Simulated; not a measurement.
## Geometry relaxation, with input and output: C18HN (part 2 of 2)

C18HN (slab, 20 atoms in the cell); DFT r2SCAN-D3(BJ), scalar-relativistic, plane waves, PAW, PAW set soft_1, no spin polarisation; cutoff 500 eV, 2×2×1 k-mesh, Gaussian smearing of 0.05 eV. It belongs to a series of runs on one base structure; here: end point A relaxed.

Geometry of the input (Å; fractional positions):
```
7.3980  0.0000  0.0000
-3.6990  6.4069  0.0000
0.0000  0.0000  12.0000
C  0.0000  0.0000  0.0833
C  0.2222  0.1111  0.0833
C  0.0000  0.3333  0.0833
C  0.2222  0.4444  0.0833
C  -0.0000  0.6667  0.0833
C  0.2222  0.7778  0.0833
C  0.3333  0.0000  0.0833
C  0.5556  0.1111  0.0833
C  0.3333  0.3333  0.0833
C  0.5556  0.4444  0.0833
C  0.3333  0.6667  0.0833
C  0.5556  0.7778  0.0833
C  0.6667  0.0000  0.0833
C  0.8889  0.1111  0.0833
C  0.6667  0.3333  0.0833
C  0.8889  0.4444  0.0833
C  0.6667  0.6667  0.0833
C  0.8889  0.7778  0.0833
N  0.4417  0.0668  0.1950
H  0.4445  0.0549  0.2808
```

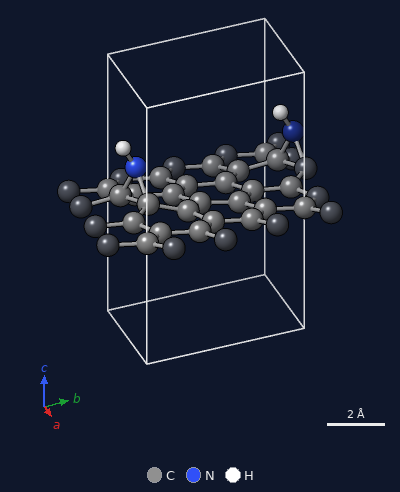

Fig. 1: The geometry at step 4 of the log (ball-and-stick view of the cell of the calculation, with the vacuum cut short, seen slightly off an axis; neighbours outside the cell are drawn fainter).

Output, continued:
```
relax step   8: F+E_penalty+E_count = -4928.37400414 eV  Δ(F+E_penalty+E_count) = -8.176e-3 eV  max|allowed force component| = 7.554e-2 eV/Å  Δτ_max = 0.0379 Å  (4 SCF iters, dr2 threshold 8.65e-5 eV, accepted)
automatic band count: iteration 1 solves 44 bands in place of 59: the levels show a gap, and the empty bands left out lie too high to hold charge; the band table lists the bands solved (type scf.n_extra_bands for more)
preconditioner: auto → Resta (q_TF=auto, 1.959 Å⁻¹)  ε∞=2.2  [insulator: Δε(μ)=0.289 eV  Ē_g=12.426 eV  σ=0.050 eV  W_gap=1.00  n_scr=66 (ndim 8)  ℏωp=13.8 eV  f_vac=0.664  D(μ)=0.00/eV (n_scr^D=0)  ε∞_Penn≈2.2  vacuum switching on, ρ_ref=1.1e-2 e/Å³]
relax step   9: F+E_penalty+E_count = -4928.37472115 eV  Δ(F+E_penalty+E_count) = -7.170e-4 eV  max|allowed force component| = 1.607e-2 eV/Å  Δτ_max = 0.0051 Å  (6 SCF iters, accepted)
preconditioner: auto → Resta (q_TF=auto, 1.959 Å⁻¹)  ε∞=1.8  [insulator: Δε(μ)=0.289 eV  Ē_g=15.348 eV  σ=0.050 eV  W_gap=1.00  n_scr=66 (ndim 8)  ℏωp=13.8 eV  f_vac=0.664  D(μ)=0.00/eV (n_scr^D=0)  ε∞_Penn≈1.8  vacuum switching on, ρ_ref=1.7e-2 e/Å³]
Free energy (F): -4928.374721 eV
Harris-Foulkes:  -4928.374721 eV  (|F-HF|=2.20e-9)
Internal energy: -4928.374718 eV  (E = F + TS)
E sigma→0 (E₀):  -4928.374720 eV
Entropy (-TS):   -0.000003 eV (-0.000 meV/atom)
Fermi energy:    -0.952464 eV
--- Per-component energies (eV) ---
  E_band       = -840.636014
  E_kinetic    = 1737.987164
  E_local      = -17899.081078  (includes V_loc(G=0)·N_el)
[...]
  E_nonlocal   = 450.407400
  E_hartree    = 8101.736832
  E_xc         = -897.643363
  E_vxc        = -1241.162587  (∫ρ·V_xc dr)
  E_paw        = -1959.381160  (= ΣΔE_a)
  E_vpaw       = -163.003087  (= ΣTr[D̂ρ^β])
  E_aug_tail   = -0.000052  (compensation charges beyond the density's cutoff)
  E_vtau       = 70.743558  (kinetic-family band-sum trace: ∫τ·v_τ [+ j·A + Jᵃ·Aᵃ] dr)
  E_ewald      = 5538.744175
  E_disp       = -0.669141  (pairwise vdW)
  E_core_change = -0.475495  (= ΣΔE_core)
  E_smearing   = -0.000003  (= −TS)
  E_closure    = -0.000000  (closes the sum)
  Σ components = -4928.374721   (vs F -4928.374721, Δ=0.00e0)
--- Forces (eV/Å), atoms counted from 1 ---
  atom   1  C      0.00207986    -0.00384481     0.00072513
  atom   2  C      0.00890255    -0.01606292     0.00163492
  atom   3  C     -0.00461087     0.00026112    -0.00224515
  atom   4  C     -0.00372597     0.00720577    -0.00558042
  atom   5  C      0.00467363     0.00584346     0.00099921
  atom   6  C      0.00365425     0.01031799     0.00267041
  atom   7  C     -0.00680796    -0.01315215     0.00104974
  atom   8  C      0.01371060    -0.00192020     0.00205948
  atom   9  C     -0.00063457     0.00678829     0.00533500
  atom  10  C     -0.00511151     0.00398822     0.00490100
  atom  11  C      0.00082020     0.00354138     0.00265171
  atom  12  C     -0.00332124     0.00029991     0.00270598
  atom  13  C     -0.01183565     0.00244444     0.00376347
  atom  14  C     -0.00741801    -0.00064258     0.00085739
  atom  15  C      0.00925050    -0.01491888     0.00331218
  atom  16  C      0.00245021    -0.00332511     0.00047240
  atom  17  C     -0.00429421     0.00643240    -0.00603171
  atom  18  C      0.00247057     0.00410492    -0.00221929
  atom  19  N      0.00099648     0.00070321    -0.00334727
  atom  20  H     -0.00123947     0.00194050    -0.01369569
  max |Σ_I F_I| component: 1.85e-5 eV/Å
--- Relaxed structure (9 steps of the walk, 9 accepted, 0 SCFs on fresh bases) ---
  F+E_penalty+E_count = -4928.37472115 eV   max|allowed force component| = 1.607e-2 eV/Å
  atoms:
    - { symbol: C, position: [-0.0007596055031156628, 0.007047230304251983, 0.07745413068313978] }
    - { symbol: C, position: [0.2193433594746606, 0.12044805187299076, 0.08499406834637677] }
    - { symbol: C, position: [0.0004832684254409969, 0.33970349512404246, 0.07802324801054922] }
    - { symbol: C, position: [0.22011665820924756, 0.4493726417019249, 0.07838784703027701] }
    - { symbol: C, position: [-0.000701248059989612, 0.6715829371860905, 0.07749777225017816] }
    - { symbol: C, position: [0.22001955247197832, 0.7787384073215243, 0.08499406248293742] }
    - { symbol: C, position: [0.32616791992756783, 0.0027912002213165404, 0.10937916760979212] }
    - { symbol: C, position: [0.5624595233642719, 0.12093835294400215, 0.10936334838630263] }
    - { symbol: C, position: [0.33069074149940525, 0.3369455270379203, 0.08254010639924254] }
    - { symbol: C, position: [0.5579249276470952, 0.4505632995649896, 0.08253644598821425] }
    - { symbol: C, position: [0.3308614392885412, 0.6725503687377307, 0.08224210873342218] }
    - { symbol: C, position: [0.5577570895604397, 0.7859993668555941, 0.08223833232382685] }
    - { symbol: C, position: [0.6686011488572221, 0.0030276459949518963, 0.08497708939144522] }
    - { symbol: C, position: [0.8893208117202661, 0.11659198588895782, 0.0774907693137327] }
    - { symbol: C, position: [0.6692732119230103, 0.34541195725561885, 0.08497170644158869] }
    - { symbol: C, position: [0.8893780789980723, 0.45211666901778214, 0.07744500697468099] }
    - { symbol: C, position: [0.6685004510299435, 0.6735655113113884, 0.07838999817135395] }
    - { symbol: C, position: [0.8881334028216352, 0.7835291764752409, 0.07803016022817094] }
    - { symbol: N, position: [0.44432301983690614, 0.06884103830498564, 0.21579760319114144] }
    - { symbol: H, position: [0.4443390485074007, -0.05799276312130447, 0.24907972804362694] }
```

Trajectory as extended XYZ (Å, eV, eV/Å), 9 frames, from step=1 to step=9:
```
20
Lattice="7.3980 0.0000 0.0000 -3.6990 6.4069 0.0000 0.0000 0.0000 12.0000" Properties=species:S:1:pos:R:3:forces:R:3 step=1 energy=-4925.72506
C     0.0000    0.0000    1.0000   -0.0634   0.3858  -0.0712
C     1.2330    0.7119    1.0000   -2.4838   2.1721  -1.5123
C    -1.2330    2.1356    1.0000    0.5202   0.2367   0.0019
C     0.0000    2.8475    1.0000   -0.4546  -0.3830   0.1004
C    -2.4660    4.2712    1.0000    0.1490  -0.2177  -0.0332
C    -1.2330    4.9831    1.0000    0.8164  -2.9185  -1.1807
C     2.4660    0.0000    1.0000   -1.6628  -1.0068   3.8559
C     3.6990    0.7119    1.0000    1.5628   0.9013   3.9040
C     1.2330    2.1356    1.0000   -0.6377  -1.3342  -0.2103
C     2.4660    2.8475    1.0000    1.4774  -0.1218  -0.2050
C     0.0000    4.2712    1.0000   -1.4583   0.2750  -0.1178
C     1.2330    4.9831    1.0000    0.4930   1.3954  -0.1190
C     4.9320    0.0000    1.0000    2.0408  -2.1324  -1.0802
C     6.1650    0.7119    1.0000    0.1140  -0.2409  -0.0265
C     3.6990    2.1356    1.0000   -0.6549   3.1514  -1.4085
C     4.9320    2.8475    1.0000   -0.3001   0.2440  -0.0660
C     2.4660    4.2712    1.0000    0.5570   0.2085   0.0919
C     3.6990    4.9831    1.0000   -0.4551  -0.3344   0.0006
N     3.0206    0.4282    2.3400    0.1468   0.2707  -0.3765
H     3.0854    0.3520    3.3700    0.2932  -0.5512  -1.5469
20
Lattice="7.3980 0.0000 0.0000 -3.6990 6.4069 0.0000 0.0000 0.0000 12.0000" Properties=species:S:1:pos:R:3:forces:R:3 step=2 energy=-4927.11333
C    -0.0115    0.0137    0.9465    0.0581   0.2277   0.0227
C     1.2010    0.7398    0.9848   -0.5280   0.7855  -0.5583
C    -1.2405    2.1438    0.9600    0.3108   0.1394  -0.0705
C    -0.0139    2.8511    0.9484   -0.2791  -0.1384  -0.1281
C    -2.4718    4.2742    0.9486    0.1603  -0.0810  -0.0304
C    -1.2351    4.9609    0.9862    0.5000  -0.7056  -0.4249
C     2.4424   -0.0020    1.1864   -0.7182  -0.6612   2.3857
C     3.7112    0.7305    1.1866    0.7862   0.2861   2.4403
C     1.2184    2.1443    0.9487   -0.2470  -1.0564   0.0884
C     2.4647    2.8637    0.9491    1.0295  -0.3029   0.0849
C    -0.0104    4.2734    0.9576   -0.9320   0.2586   0.0226
C     1.2350    4.9927    0.9587    0.2433   0.9299   0.0258
C     4.9505   -0.0096    0.9901    0.3514  -0.7991  -0.3929
C     6.1638    0.7177    0.9509   -0.0051  -0.1780  -0.0302
C     3.6897    2.1760    0.9860   -0.4299   0.8239  -0.5072
C     4.9247    2.8633    0.9470   -0.2245   0.0699   0.0215
C     2.4687    4.2845    0.9483    0.2633   0.1715  -0.1227
C     3.6946    4.9931    0.9591   -0.2823  -0.2001  -0.0725
N     3.0423    0.4010    2.4887   -0.4179   1.1232  -1.8933
H     3.1730    0.2159    3.4785    0.3610  -0.6925  -0.8608
20
Lattice="7.3980 0.0000 0.0000 -3.6990 6.4069 0.0000 0.0000 0.0000 12.0000" Properties=species:S:1:pos:R:3:forces:R:3 step=3 energy=-4927.67903
C    -0.0201    0.0229    0.9083   -0.0785  -0.0273  -0.1421
C     1.1816    0.7540    0.9766    0.5419  -0.4102   0.5996
C    -1.2444    2.1500    0.9136    0.0537   0.0252  -0.0215
C    -0.0254    2.8531    0.8951    0.1225   0.0831   0.0138
C    -2.4732    4.2792    0.9094   -0.0196  -0.0053  -0.0580
C    -1.2356    4.9576    0.9935   -0.0842   0.7197   0.4879
C     2.4125   -0.0013    1.3620   -0.8168  -1.0092  -1.1110
C     3.7230    0.7554    1.3621    1.2455   0.2646  -1.1131
C     1.2110    2.1335    0.9405   -0.0374   0.2703  -0.0431
C     2.4755    2.8638    0.9420   -0.2080   0.1558  -0.0408
C    -0.0281    4.2851    0.9470    0.1494  -0.1725   0.0080
C     1.2318    5.0124    0.9496    0.0659  -0.2060   0.0061
C     4.9517   -0.0123    0.9994   -0.5443   0.4193   0.4346
C     6.1582    0.7202    0.9121    0.0058   0.0067  -0.0581
C     3.6848    2.1988    0.9806    0.0947  -0.6333   0.5362
C     4.9189    2.8743    0.9094    0.0471   0.0492  -0.1413
C     2.4706    4.2942    0.8969   -0.1315  -0.0641   0.0171
C     3.6890    4.9984    0.9130   -0.0478  -0.0340  -0.0201
N     3.0351    0.4344    2.5399   -0.5483   1.0642   1.8620
H     3.2801    0.0542    3.4590    0.1898  -0.4959  -1.2164
20
Lattice="7.3980 0.0000 0.0000 -3.6990 6.4069 0.0000 0.0000 0.0000 12.0000" Properties=species:S:1:pos:R:3:forces:R:3 step=4 energy=-4927.95926
C    -0.0272    0.0281    0.9096    0.0176   0.0208   0.0878
C     1.1768    0.7566    1.0103    0.2760  -0.1639  -0.0557
C    -1.2442    2.1595    0.9167    0.0094   0.0114  -0.0205
C    -0.0242    2.8618    0.9020   -0.0525  -0.0155  -0.0458
C    -2.4783    4.2890    0.9159    0.0182  -0.0205  -0.0017
C    -1.2401    4.9694    1.0180   -0.0557   0.2155  -0.0499
C     2.4078    0.0005    1.3433   -0.5757  -0.6749  -0.6672
C     3.7253    0.7621    1.3429    0.8283   0.1654  -0.6655
C     1.2082    2.1411    0.9489    0.0537   0.0245   0.1304
C     2.4711    2.8704    0.9500   -0.0448  -0.0316   0.1101
C    -0.0301    4.2910    0.9499    0.0567   0.0509   0.1522
C     1.2282    5.0177    0.9522   -0.0670  -0.0204   0.1388
C     4.9445   -0.0018    1.0207   -0.1396   0.1411  -0.0621
C     6.1532    0.7299    0.9179    0.0095  -0.0221  -0.0096
C     3.6860    2.2052    1.0095   -0.0084  -0.2988  -0.0470
C     4.9186    2.8837    0.9092   -0.0158  -0.0038   0.0768
C     2.4631    4.2981    0.9039    0.0339   0.0344  -0.0480
C     3.6814    5.0033    0.9169   -0.0138  -0.0034  -0.0193
N     3.0303    0.4430    2.5300   -0.6044   1.1500   1.9366
H     3.3464   -0.0806    3.3422    0.2740  -0.5587  -0.9422
20
Lattice="7.3980 0.0000 0.0000 -3.6990 6.4069 0.0000 0.0000 0.0000 12.0000" Properties=species:S:1:pos:R:3:forces:R:3 step=5 energy=-4928.23327
C    -0.0299    0.0307    0.9119   -0.0053   0.0255  -0.0186
C     1.1784    0.7550    1.0094   -0.0049   0.0601  -0.0878
C    -1.2438    2.1642    0.9132   -0.0182   0.0102   0.0272
C    -0.0245    2.8665    0.9071   -0.0283  -0.0306   0.0546
C    -2.4808    4.2941    0.9161    0.0034  -0.0245   0.0069
C    -1.2437    4.9813    1.0281   -0.0366  -0.1477   0.0741
C     2.3957    0.0019    1.3403    0.2294   0.2070  -0.2113
C     3.7301    0.7739    1.3386   -0.2590  -0.1326  -0.2094
C     1.2079    2.1432    0.9636    0.0114   0.0164   0.0207
C     2.4696    2.8721    0.9634   -0.0158  -0.0026   0.0181
C    -0.0322    4.2969    0.9704   -0.0024   0.0859   0.0865
C     1.2245    5.0227    0.9713   -0.0697   0.0491   0.0817
C     4.9368    0.0074    1.0283    0.1408  -0.0364   0.0655
C     6.1507    0.7348    0.9169    0.0201  -0.0154   0.0024
C     3.6869    2.2040    1.0071   -0.0598   0.0313  -0.0845
C     4.9183    2.8878    0.9103   -0.0125   0.0191  -0.0204
C     2.4594    4.3010    0.9083    0.0417   0.0111   0.0476
C     3.6775    5.0056    0.9140    0.0019   0.0207   0.0285
N     2.9999    0.5008    2.5716    0.3883  -0.6984   1.4631
H     3.4161   -0.2157    3.2200   -0.3248   0.5525  -1.3456
20
Lattice="7.3980 0.0000 0.0000 -3.6990 6.4069 0.0000 0.0000 0.0000 12.0000" Properties=species:S:1:pos:R:3:forces:R:3 step=6 energy=-4928.33645
C    -0.0290    0.0426    0.9181    0.0022  -0.0865   0.0319
C     1.1786    0.7696    1.0078    0.0012  -0.1620   0.0094
C    -1.2509    2.1706    0.9265   -0.0608   0.0492   0.0088
C    -0.0316    2.8707    0.9289    0.0523   0.1251   0.0209
C    -2.4872    4.2981    0.9274    0.1182  -0.0091  -0.0195
C    -1.2478    4.9795    1.0305   -0.0872   0.3206  -0.0269
C     2.3996    0.0179    1.3191    0.1193  -0.3765  -0.1225
C     3.7154    0.7772    1.3185    0.2511  -0.2776  -0.1197
C     1.2040    2.1532    0.9789   -0.0819   0.1018  -0.0149
C     2.4640    2.8806    0.9786   -0.0480   0.1182  -0.0159
C    -0.0353    4.3018    0.9850   -0.0381  -0.0239   0.0393
C     1.2228    5.0282    0.9852    0.0420   0.0163   0.0345
C     4.9408    0.0103    1.0299   -0.2198   0.2224  -0.0253
C     6.1509    0.7428    0.9272   -0.0547  -0.1019  -0.0181
C     3.6748    2.2104    1.0064    0.1415  -0.0738   0.0203
C     4.9082    2.8931    0.9170    0.0710  -0.0506   0.0358
C     2.4603    4.3095    0.9292   -0.1341   0.0167   0.0195
C     3.6763    5.0154    0.9272   -0.0153   0.0779   0.0087
N     3.0176    0.4670    2.5743    0.1675  -0.2862   0.8399
H     3.4655   -0.3103    3.0943   -0.2269   0.4006  -0.7075
20
Lattice="7.3980 0.0000 0.0000 -3.6990 6.4069 0.0000 0.0000 0.0000 12.0000" Properties=species:S:1:pos:R:3:forces:R:3 step=7 energy=-4928.36583
C    -0.0304    0.0433    0.9269   -0.0693  -0.0194   0.0048
C     1.1782    0.7680    1.0173    0.0436   0.0844   0.0224
C    -1.2538    2.1726    0.9343    0.0424   0.0417  -0.0038
C    -0.0330    2.8753    0.9360   -0.0450  -0.0287  -0.0244
C    -2.4863    4.3025    0.9293   -0.0116  -0.0572   0.0105
C    -1.2496    4.9894    1.0214    0.0467  -0.1030   0.0397
C     2.4044    0.0164    1.3180    0.0126   0.1352   0.0659
C     3.7139    0.7724    1.3171   -0.1345   0.0729   0.0658
C     1.2004    2.1568    0.9880    0.0483  -0.0625  -0.0145
C     2.4621    2.8852    0.9877    0.0286  -0.0703  -0.0129
C    -0.0372    4.3038    0.9783   -0.0691   0.1394   0.0715
C     1.2215    5.0305    0.9780   -0.0875   0.1319   0.0746
C     4.9329    0.0164    1.0208    0.0727  -0.0961   0.0382
C     6.1461    0.7440    0.9292    0.0608  -0.0186   0.0085
C     3.6759    2.2102    1.0165   -0.0931  -0.0004   0.0189
C     4.9078    2.8944    0.9264    0.0501   0.0518   0.0045
C     2.4565    4.3127    0.9360    0.0476   0.0235  -0.0243
C     3.6755    5.0185    0.9347   -0.0586  -0.0151  -0.0057
N     3.0225    0.4591    2.6071   -0.0640   0.1213  -0.5122
H     3.4894   -0.3434    3.0069    0.1788  -0.3302   0.1712
20
Lattice="7.3980 0.0000 0.0000 -3.6990 6.4069 0.0000 0.0000 0.0000 12.0000" Properties=species:S:1:pos:R:3:forces:R:3 step=8 energy=-4928.37400
C    -0.0320    0.0444    0.9320    0.0102   0.0187  -0.0139
C     1.1776    0.7704    1.0188   -0.0169   0.0496  -0.0029
C    -1.2526    2.1766    0.9372    0.0042  -0.0059   0.0060
C    -0.0337    2.8802    0.9402    0.0015  -0.0216   0.0214
C    -2.4891    4.3029    0.9328   -0.0219  -0.0019  -0.0152
C    -1.2530    4.9900    1.0217   -0.0109  -0.0486  -0.0230
C     2.4040    0.0171    1.3095   -0.0756   0.0295   0.0092
C     3.7135    0.7735    1.3089    0.0219   0.0692   0.0153
C     1.2000    2.1588    0.9891    0.0041  -0.0213   0.0035
C     2.4609    2.8868    0.9890    0.0164  -0.0149   0.0041
C    -0.0407    4.3104    0.9899    0.0300  -0.0470  -0.0238
C     1.2179    5.0371    0.9899    0.0244  -0.0465  -0.0240
C     4.9345    0.0199    1.0216    0.0466  -0.0114  -0.0256
C     6.1477    0.7468    0.9327    0.0105   0.0157  -0.0145
C     3.6744    2.2121    1.0186   -0.0349   0.0376  -0.0050
C     4.9080    2.8966    0.9318   -0.0209   0.0008  -0.0138
C     2.4530    4.3159    0.9403    0.0186  -0.0111   0.0210
C     3.6717    5.0197    0.9374    0.0043  -0.0069   0.0062
N     3.0333    0.4402    2.5847   -0.0373   0.0569   0.0604
H     3.5015   -0.3711    2.9841    0.0246  -0.0387   0.0158
20
Lattice="7.3980 0.0000 0.0000 -3.6990 6.4069 0.0000 0.0000 0.0000 12.0000" Properties=species:S:1:pos:R:3:forces:R:3 step=9 energy=-4928.37472
C    -0.0317    0.0452    0.9294    0.0021  -0.0038   0.0007
C     1.1772    0.7717    1.0199    0.0089  -0.0161   0.0016
C    -1.2530    2.1764    0.9363   -0.0046   0.0003  -0.0022
C    -0.0338    2.8791    0.9407   -0.0037   0.0072  -0.0056
C    -2.4894    4.3027    0.9300    0.0046   0.0058   0.0010
C    -1.2528    4.9893    1.0199    0.0036   0.0104   0.0027
C     2.4027    0.0179    1.3126   -0.0068  -0.0131   0.0010
C     3.7137    0.7748    1.3124    0.0137  -0.0019   0.0021
C     1.2001    2.1588    0.9905   -0.0006   0.0067   0.0053
C     2.4609    2.8867    0.9904   -0.0051   0.0040   0.0049
C    -0.0401    4.3089    0.9869    0.0008   0.0035   0.0027
C     1.2189    5.0358    0.9869   -0.0033   0.0002   0.0027
C     4.9351    0.0194    1.0197   -0.0118   0.0025   0.0038
C     6.1479    0.7470    0.9299   -0.0074  -0.0006   0.0008
C     3.6736    2.2130    1.0197    0.0092  -0.0149   0.0033
C     4.9072    2.8966    0.9293    0.0025  -0.0034   0.0005
C     2.4540    4.3154    0.9407   -0.0043   0.0064  -0.0060
C     3.6721    5.0200    0.9364    0.0024   0.0041  -0.0022
N     3.0325    0.4411    2.5896    0.0010   0.0007  -0.0034
H     3.5017   -0.3716    2.9890   -0.0012   0.0020  -0.0137
```

Summary:

- outcome: converged
- electrons treated: 78
- free energy: −4928.3747 eV
- Fermi energy: −0.952 eV
- final volume: 568.78 Å³
- largest force (length of the vector) at the end: 0.018 eV/Å
- hardware: 2 threads of Arm Neoverse V1, 24 GiB of memory available, shared host
- wall time: 3.6 min (CPU time 7.2 min)
- peak memory: 1.9 GiB

Remarks:

Notes on the run: the dispersion correction has no parameters fitted for this combination and takes those fitted for r2SCAN with other terms. The k-point mesh may be coarse for a cell of this size, so the results may not be converged.
